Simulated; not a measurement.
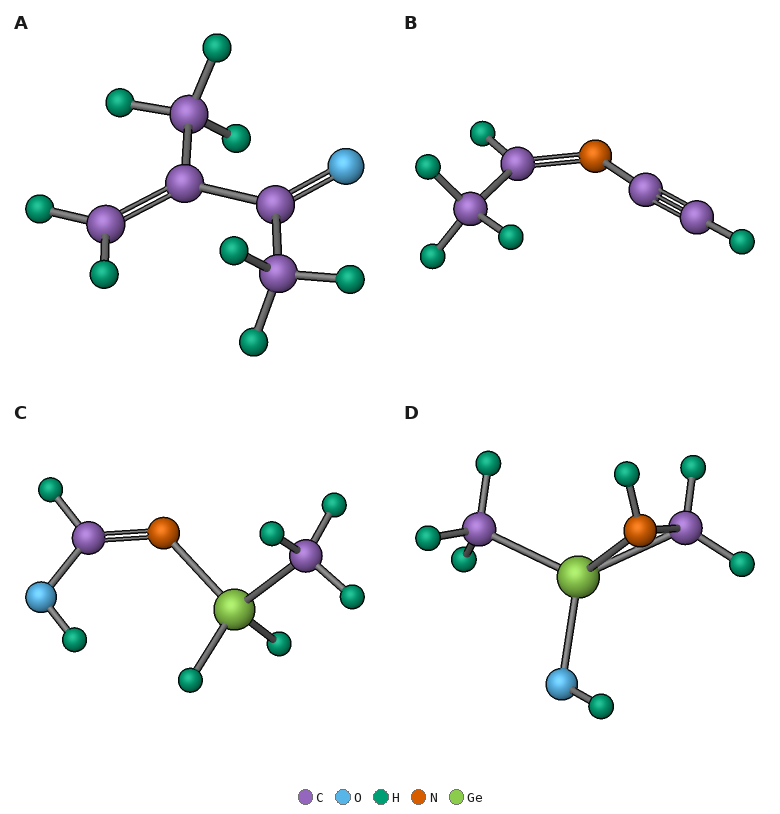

Figure made from data computed with an electronic-structure code.

Which panel belongs to which SMILES?
(1) C#C/N=C\C
(2) C=C(C)C(C)=O
(3) [CH3][Ge@@]1([OH])[CH2][NH]1
(4) [CH3][GeH2]/[N]=C\O

A is (2), B is (1), C is (4), D is (3).

Run times: 4 timed runs behind this (inputs of 10 to 14 atoms) needed 30 to 57 s of wall time each, on 2 to 4 threads of Arm Neoverse V1 or Arm Neoverse V2. The hosts were shared, and the program was a development build.
